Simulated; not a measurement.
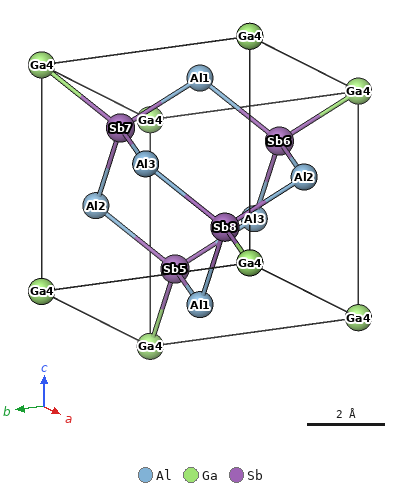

**Figure 1.** The structure as given in the input (ball-and-stick view of the cell of the calculation, seen at an oblique angle; atoms are numbered from 1 in the order of the input). An atom can appear more than once, as a periodic image.

# Al3GaSb4: field-gradient calculation

Al3GaSb4 (8 atoms in the cell), computed with DFT PBEsol, scalar-relativistic, plane waves, PAW, no spin polarisation.

It belongs to a series of runs on one base structure; here: field gradients and polarisation. Figures and captions count atoms from 1; the log counts them from 0 in places.

**Input**
```yaml
crystal:
  lattice:
    - [6.1466349856, 0.0, 0.0]
    - [0.0, 6.1466349856, 0.0]
    - [0.0, 0.0, 6.1466349856]
  atoms:
    - { symbol: Al, position: [0.5, 0.5, 0.0] }
    - { symbol: Al, position: [0.5, 0.0, 0.5] }
    - { symbol: Al, position: [0.0, 0.5, 0.5] }
    - { symbol: Ga, position: [0.0, 0.0, 0.0] }
    - { symbol: Sb, position: [0.7506413813, 0.7506413813, 0.2493586187] }
    - { symbol: Sb, position: [0.7506413813, 0.2493586187, 0.7506413813] }
    - { symbol: Sb, position: [0.2493586187, 0.7506413813, 0.7506413813] }
    - { symbol: Sb, position: [0.2493586187, 0.2493586187, 0.2493586187] }
basis:
  ecutwfc: 420
kpoints:
  mp_grid: { grid: [6, 6, 6] }
hamiltonian:
  xc: pbesol
scf:
  occupations: { method: fixed }
output:
  forces: true
  stress: true
  eigenvalues: true
  efg: {}
  polarization: {}
checkpoint:
  read: start.run
  write: ck
  compress: false
  write_wavefunctions: false
  write_every: 100000
```

Launch command:
```bash
dft run input.yaml --threads 4 --pin off --max-ram 12288MiB --backend cpu --events-out ev --progress --plain --runs-dir out
```

**What the program printed**
```
Sb: output.efg is read without spin–orbit coupling, which moves field gradients at and beside such atoms by some per cent and up to a factor of two; PAW files take it under magnetization.noncollinear and magnetization.spin_orbit
Engine: dft, x86_64-unknown-linux-gnu
Pseudopotentials: kind: paw
Pseudopotential: Al, paw, valence charge 3, recommended cutoff 420 eV (normal), Al.paw
Pseudopotential: Ga, paw, valence charge 13, recommended cutoff 420 eV (normal), Ga.paw
Pseudopotential: Sb, paw, valence charge 15, recommended cutoff 420 eV (normal), Sb.paw
Functional definition: PBEsol
  exchange = pbesol_x
  correlation = pbesol_c
Crystal: 8 atoms, lattice volume = 232.227 Å³
Basis set: ecut = 420 eV, 4553 PW (Γ), exchange–correlation on 90×90×90 points (8 copies of the dense FFT grid, shifted against one another)
Bands: 50, of which v1, the nominal top of the filled ones, is band 41 counted from 1 (40 counted from 0)
Symmetry: 24 space group operations
Space group: P-43m (ITA 215), of the structure as read, at distance tolerance 6.1e-5 Å
k-points: 20 of 216 (time reversal used)
Non-local potential: Al, projectors of the file, l = 0: 2, l = 1: 2, l = 2: 1
Non-local potential: Ga, projectors of the file, l = 0: 2, l = 1: 2, l = 2: 3, l = 3: 1
Non-local potential: Sb, projectors of the file, l = 0: 2, l = 1: 2, l = 2: 2, l = 3: 2
PAW form: soft (Blöchl's): semilocal exchange-correlation on the pseudo side does not see the compensation charge
PAW frozen core: Al, regenerated for the run's functional, and the local potential with it (the file was generated under x = pbe(κ = 0.804, μ = 0.2195149727645171), c = pbe(β = 0.06672455060314922))
PAW frozen core: Ga, regenerated for the run's functional, and the local potential with it (the file was generated under x = pbe(κ = 0.804, μ = 0.2195149727645171), c = pbe(β = 0.06672455060314922))
PAW frozen core: Sb, regenerated for the run's functional, and the local potential with it (the file was generated under x = pbe(κ = 0.804, μ = 0.2195149727645171), c = pbe(β = 0.06672455060314922))
PAW one-centre angular grid: Al, 110 points (default); XC on 64 Gauss nodes
PAW one-centre angular grid: Ga, 590 points (default); XC on 64 Gauss nodes
PAW one-centre angular grid: Sb, 590 points (default); XC on 64 Gauss nodes
Initial density: read from a saved state, or passed on in memory by an earlier SCF of this step, an earlier step, the calling program or the single point that the run made first
Stability of the state it starts from, as read at its close in the unpolarized treatment: not read negative (Ritz values of 1 − χ₀K, real part plus size of imaginary part, from 2.2 to 4.5, by its mixing steps under the symmetry group of the SCF that read it)
Initial wavefunctions: pseudopotential atomic-orbital guess
Functional: x = pbesol(κ = 0.804, μ = 0.12345679012345678), c = pbesol(β = 0.046)
iter 1 solved again at ethr=7.66e-7 eV; its pass at ethr=3.10e-3 eV (dr2=6.28e-4 eV) is discarded
SCF iter   1: F=—  HF=-30950.130100 eV  |F-HF|=—  |Δ(HF+E_count)|=         —  Δρ=1.35e-6  dr2=5.62e-9  ethr=7.66e-7  ⟨swp⟩=3.0  Hψ=5714  notcnv=0  defer=128
eigensolver tolerance schedule: the retry pair's looser diagonalisation over-reported the residual by 111652.90 of it (diagonalisation noise at an unbounded share of the residual, at the tolerance the schedule requests for it); recorded, not acted on — ethr = c·dr2/N_el stays at c = 1.0e-1
preconditioner: auto → Resta (q_TF=auto, 2.294 Å⁻¹)  ε∞=3.5  [insulator: Δε(μ)=0.430 eV  Ē_g=9.929 eV  n_scr=56 (ndim 8)  ℏωp=15.8 eV  f_vac=0.017  ε∞_Penn≈3.5]
SCF iter   2: F=—  HF=-30950.130078 eV  |F-HF|=—  |Δ(HF+E_count)|=   2.18e-5  Δρ=8.04e-7  dr2=2.17e-9  ethr=6.86e-12  ⟨swp⟩=14.3  Hψ=5703  notcnv=0
SCF iter   3: F=-30950.130078 eV  HF=-30950.130078 eV  |F-HF|=6.80e-10  |Δ(HF+E_count)|=  6.40e-10  Δρ=4.94e-7  dr2=8.20e-10  ethr=2.64e-12  ⟨swp⟩=2.0  Hψ=2356  notcnv=0
SCF 1 converged in 3 iterations: F = -30950.130078 eV  dr2 = 8.20e-10
  greatest PAW one-centre occupation: 0.996 electrons in one spin orbital (limit 2), on the Sb atom at site 4 (counted from 0), in its partial waves of l = 2
NSCF: frozen V_eff on 23 k-points
SCF converged after 3 iterations
Free energy (F): -30950.130078 eV
Harris-Foulkes:  -30950.130078 eV  (|F-HF|=6.80e-10)
Internal energy: -30950.130078 eV  (E = F + TS)
E sigma→0 (E₀):  -30950.130078 eV
Fermi energy:    6.396720 eV
--- Per-component energies (eV) ---
  E_band       = -897.606480
  E_kinetic    = 1013.880118
  E_local      = -10183.971207  (includes V_loc(G=0)·N_el)
  E_nonlocal   = 1918.663218
  E_hartree    = 4646.556957
  E_xc         = -733.710985
  E_vxc        = -528.594130  (∫ρ·V_xc dr)
  E_paw        = -21318.966722  (= ΣΔE_a)
  E_vpaw       = -2410.699739  (= ΣTr[D̂ρ^β])
  E_aug_tail   = -0.000129  (compensation charges beyond the density's cutoff)
  E_ewald      = -6294.829153
  E_core_change = 2.247823  (= ΣΔE_core)
  E_smearing   = -0.000000  (= −TS)
  E_closure    = 0.000000  (closes the sum)
  Σ components = -30950.130078   (vs F -30950.130078, Δ=0.00e0)
--- Forces (eV/Å), atoms counted from 1 ---
  atom   1  Al    -0.00000000     0.00000000     0.00000000
  atom   2  Al    -0.00000000     0.00000000    -0.00000000
  atom   3  Al    -0.00000000     0.00000000     0.00000000
  atom   4  Ga    -0.00000000     0.00000000     0.00000000
  atom   5  Sb     0.00001984     0.00001984    -0.00001984
  atom   6  Sb     0.00001984    -0.00001984     0.00001984
  atom   7  Sb    -0.00001984     0.00001984     0.00001984
  atom   8  Sb    -0.00001984    -0.00001984    -0.00001984
  max |Σ_I F_I| component: 3.70e-17 eV/Å
--- Stress (GPa, compression-positive) ---
        0.000373       0.000000       0.000000
        0.000000       0.000373      -0.000000
        0.000000      -0.000000       0.000373
  P = ⅓ Tr σ = 0.0004 GPa (0.004 kbar)
--- PAW observables at the nuclei: V_zz in 10²¹ V/m², potentials from the cell's mean, atoms counted from 1 ---
  atom   1  Al V_zz =    -0.004165   η = 0.0000   by run symmetry: allowed
            electrostatic potential = -1228.060609 V   contact ρ = none
  atom   2  Al V_zz =    -0.004165   η = 0.0000   by run symmetry: allowed
            electrostatic potential = -1228.060609 V   contact ρ = none
  atom   3  Al V_zz =    -0.004165   η = 0.0000   by run symmetry: allowed
            electrostatic potential = -1228.060609 V   contact ρ = none
  atom   4  Ga V_zz =    -0.000000   η = 0.0000   by run symmetry: forbidden
            electrostatic potential = -4129.680349 V   contact ρ = none
  atom   5  Sb V_zz =    +6.363081   η = 0.0000   by run symmetry: allowed
            electrostatic potential = -8406.363478 V   contact ρ = none
  atom   6  Sb V_zz =    +6.363081   η = 0.0000   by run symmetry: allowed
            electrostatic potential = -8406.363478 V   contact ρ = none
  atom   7  Sb V_zz =    +6.363081   η = 0.0000   by run symmetry: allowed
            electrostatic potential = -8406.363478 V   contact ρ = none
  atom   8  Sb V_zz =    +6.363081   η = 0.0000   by run symmetry: allowed
            electrostatic potential = -8406.363478 V   contact ρ = none
--- Band table (eV; the first three rows and the last of 20) ---
  k-point 0: bands = ["-21.8758", "-21.8698", "-21.8698", "-21.8698", "-21.8631", "-21.8631", "-21.8587", "-21.8587", "-21.8587", "-21.8551", "-21.8551", "-21.8551", "-21.8394", "-21.8394", "-21.8394", "-21.8387", "-21.8387", "-21.8350", "-21.8350", "-21.8350", "-8.3734", "-8.3734", "-8.3734", "-8.3298", "-8.3298", "-4.5072", "-2.4213", "-2.4213", "-2.4213", "0.0891", "0.8532", "0.8532", "4.1210", "4.1210", "4.1210", "4.1311", "4.1311", "4.1311", "6.3967", "6.3967", "6.3967", "7.0645", "7.5579", "7.5579", "7.5579", "7.7899", "7.8279", "7.8279", "9.4240", "9.4240"]
  k-point 1: bands = ["-21.8754", "-21.8701", "-21.8697", "-21.8697", "-21.8628", "-21.8625", "-21.8590", "-21.8586", "-21.8586", "-21.8556", "-21.8553", "-21.8553", "-21.8394", "-21.8392", "-21.8392", "-21.8387", "-21.8384", "-21.8353", "-21.8352", "-21.8352", "-8.3735", "-8.3735", "-8.3735", "-8.3298", "-8.3297", "-4.4202", "-2.6830", "-2.4133", "-2.4133", "0.2269", "0.9029", "1.1379", "3.8663", "3.8973", "3.9602", "3.9602", "4.2216", "4.2216", "5.4817", "6.1076", "6.1076", "7.3811", "7.8214", "7.9993", "7.9993", "8.1503", "8.2994", "8.5077", "9.1758", "9.8372"]
  k-point 2: bands = ["-21.8743", "-21.8711", "-21.8694", "-21.8694", "-21.8621", "-21.8611", "-21.8598", "-21.8584", "-21.8584", "-21.8570", "-21.8557", "-21.8557", "-21.8393", "-21.8389", "-21.8387", "-21.8387", "-21.8378", "-21.8360", "-21.8358", "-21.8358", "-8.3737", "-8.3737", "-8.3737", "-8.3298", "-8.3295", "-4.1653", "-3.2115", "-2.3969", "-2.3969", "0.4013", "1.0152", "1.9358", "3.4446", "3.4892", "3.6875", "3.6875", "4.2389", "4.5013", "4.5013", "5.5252", "5.5252", "7.5775", "8.4248", "8.5817", "9.1007", "9.1007", "9.1787", "9.4446", "9.6002", "10.7742"]
  k-point 19: bands = ["-21.8723", "-21.8705", "-21.8705", "-21.8705", "-21.8603", "-21.8603", "-21.8603", "-21.8600", "-21.8600", "-21.8563", "-21.8563", "-21.8563", "-21.8392", "-21.8392", "-21.8392", "-21.8371", "-21.8371", "-21.8371", "-21.8356", "-21.8356", "-8.3746", "-8.3746", "-8.3746", "-8.3292", "-8.3292", "-3.2369", "-3.0085", "-3.0085", "-3.0085", "0.3209", "0.9060", "0.9060", "0.9060", "5.4153", "5.4153", "5.4153", "5.4577", "5.4577", "5.4601", "5.4601", "5.4601", "6.8269", "7.6656", "7.6656", "7.6656", "10.0415", "10.0415", "10.0415", "10.0900", "10.0900"]
--- Formal polarisation (Berry phase): one branch of a lattice of values; only differences between neighbouring runs are physical ---
  axis  mesh            electronic          ionic      p = total  spread (rad)  least overlap  resolved gap  δp at fixed H ≤   (phases in cycles; p mod 1; gap in eV; gap and δp judge the states as solved, not the mesh's step, its correction or the SCF's stop)
  b1    6×6×6          -0.00000000    33.00000000    33.00000000      0.131608         0.8305        0.6677           1.4e-5
  b2    6×6×6          -0.00000000    33.00000000    33.00000000      0.131608         0.8305        0.6677           1.4e-5
  b3    6×6×6           0.00000000    33.00000000    33.00000000      0.131608         0.8305        0.6677           1.4e-5
  quantum along a1:   0.02646825 e/Å² =    42.406804 µC/cm²
  quantum along a2:   0.02646825 e/Å² =    42.406804 µC/cm²
  quantum along a3:   0.02646825 e/Å² =    42.406804 µC/cm²
  P = (  0.87345210,   0.87345210,   0.87345210) e/Å² = ( 1399.424544,  1399.424544,  1399.424544) µC/cm²  (mod the quanta)
```

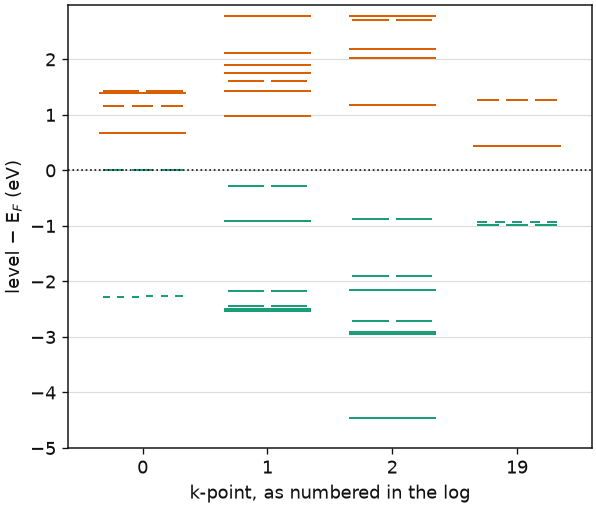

**Figure 2.** Kohn–Sham levels near the Fermi level (dotted) at the few k-points that the log prints; levels within 0.02 eV of each other stand side by side. Among these points the highest filled and lowest empty levels are 0.43 eV apart, which is the gap on the mesh.

**Summary**

| quantity | value |
| --- | --- |
| outcome | converged |
| space group (tolerance 0.01 Å) | P-43m (215) |
| electrons treated | 82 |
| free energy | −30950.1301 eV |
| Fermi energy | 6.397 eV |
| gap on the k-point mesh | 0.43 eV |
| pressure | 0.00 GPa |
| field gradient V_zz (10²¹ V/m²) | Al −0.0042, Al −0.0042, Al −0.0042, Ga 0.0000, Sb 6.36, Sb 6.36, Sb 6.36, Sb 6.36 |
| largest force (length of the vector) | under 0.001 eV/Å |
| hardware | 4 threads of Intel Xeon (Granite Rapids), 32 GiB of memory available, shared host |
| wall time | 10 s (CPU time 37 s) |
| peak memory | 1.3 GiB |

The program warns: the field gradients leave out spin–orbit coupling.
